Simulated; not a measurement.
# Cd⁴⁺ in [Kr] 4d6 5d2: an all-electron calculation

Aim: the levels, the sizes of the orbitals and the parts of the energy of the cadmium ion Cd4+.

Program: a radial shooting solver on a logarithmic mesh, Libxc functionals. Level of theory: scalar-relativistic Kohn-Sham, AM05, spin-polarised, spherical densities, finite nucleus; open shells are filled with parallel spins first. These are calculated values, not measurements, unless marked.

## (1) Starting point

- element: cadmium (Z = 48)
- charge: +4
- electrons: 44
- configuration: [Kr] 4d6 5d2
- nuclear rms radius: 4.6087 fm

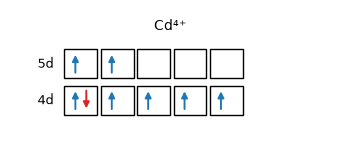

Occupation of the outer shells (arrows by Hund's rule).

In the logs a row gives level, spin channel, occupation and eigenvalue; Etot, Ekin, Encl (electron-nucleus), Eh (Hartree) and Exc are energies, all in hartree; err is the last residual, it the number of iterations.

## (2) Self-consistent calculation

Settings of this run:

```text
Z 48
configuration [Kr] 4d6 5d2
relativity scalar-relativistic
functional am05,am05
spin polarised
nucleus finite rms 4.6087 fm
c 137.035999084
```

Output:

```text
1s      1   1.0000        -976.45452191
2s      1   1.0000        -147.43515199
2p      1   3.0000        -132.63656652
3s      1   1.0000         -29.73472676
3p      1   3.0000         -24.88379301
3d      1   5.0000         -17.28833683
4s      1   1.0000          -6.59814003
4p      1   3.0000          -5.12779129
4d      1   5.0000          -2.95064201
5d      1   2.0000          -1.05488971
1s      2   1.0000        -976.45377277
2s      2   1.0000        -147.39368818
2p      2   3.0000        -132.60414384
3s      2   1.0000         -29.70846898
3p      2   3.0000         -24.85465243
3d      2   5.0000         -17.24790729
4s      2   1.0000          -6.45120252
4p      2   3.0000          -4.97928098
4d      2   1.0000          -2.80322305
5d      2   0.0000          -0.95730999
Etot -5582.216428254944
Ekin 5807.718841747344
Encl -13384.87773721182
Eh 2141.774631297727
Exc -146.8321640881951
err 7.243015272540706e-09
it 13
```

## (3) Orbitals and density

Sizes of the orbitals, from the radial functions (bohr):

```
  level  occupation  energy (eV)      <r>  outermost maximum (interpolated)  90 % within  nodes
  1s up           1       -26571  0.03042                            0.0197       0.0546      0
1s down           1       -26571  0.03042                            0.0197       0.0546      0
  2s up           1      -4011.9   0.1318                             0.111        0.204      1
2s down           1      -4010.8   0.1318                             0.111        0.204      1
  2p up           3      -3609.2   0.1149                            0.0890        0.187      0
2p down           3      -3608.3   0.1149                            0.0890        0.187      0
  3s up           1      -809.12   0.3587                             0.324        0.528      2
3s down           1      -808.41   0.3585                             0.324        0.528      2
  3p up           3      -677.12   0.3573                             0.317        0.537      1
3p down           3      -676.33   0.3571                             0.317        0.537      1
  3d up           5      -470.44   0.3345                             0.265        0.529      0
3d down           5      -469.34   0.3343                             0.265        0.528      0
  4s up           1      -179.54   0.8614                             0.790         1.24      3
4s down           1      -175.55   0.8605                             0.789         1.24      3
  4p up           3      -139.53   0.9254                             0.835         1.35      2
4p down           3      -135.49   0.9250                             0.834         1.35      2
  4d up           5      -80.291    1.088                             0.933         1.64      1
4d down           1      -76.280    1.091                             0.932         1.65      1
  5d up           2      -28.705    2.852                              2.67         4.06      2
```

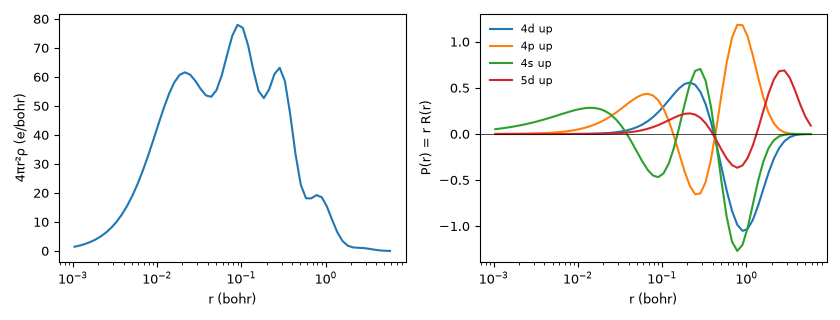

Radial density (left) and radial functions of outer levels (right).

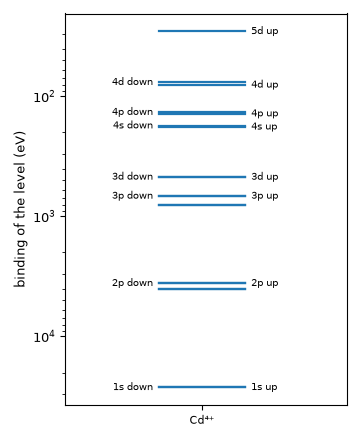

Level scheme on a logarithmic scale; filled levels blue, empty ones red.

Radial Coulomb (F) and exchange (G) integrals, eV:

```
integral  shells   value
      F0  5d, 5d   8.564
      F2  5d, 5d   4.652
      F4  5d, 5d   3.196
      F0  5d, 4d  10.844
      F2  5d, 4d   2.726
      F4  5d, 4d   1.266
      G0  5d, 4d   0.702
      G2  5d, 4d   0.860
      G4  5d, 4d   0.708
      F0  5d, 4p  11.053
```

X-ray form factor f at sin θ/λ (1/Å): 0.05: 43.35, 0.15: 39.50, 0.25: 35.03, 0.4: 28.67, 0.6: 22.23, 1: 15.62, 1.5: 10.07.

## (4) What came out

```
                        quantity                   value
                    total energy     -5582.21643 hartree
exchange-correlation share of it                  2.63 %
                            −T/E                  1.0404
          highest occupied level       5d up, -28.705 eV
    most extended occupied level  5d up, <r> = 2.85 bohr
 radius at density 0.001 e/bohr³               4.28 bohr
    maxima of the radial density                       4
```

What this shows: The radial density shows 4 maxima for 5 occupied principal shells; where shells overlap, one shows as a shoulder or not at all. −T/E is 1.040: with relativity the kinetic term as defined here no longer equals −E. This is not the tabulated ground configuration, so its levels and sizes aren't those of the ground state, and no measured value stands beside it.

The run behind this took 0.19 s (wall time) on one thread (processor not recorded).
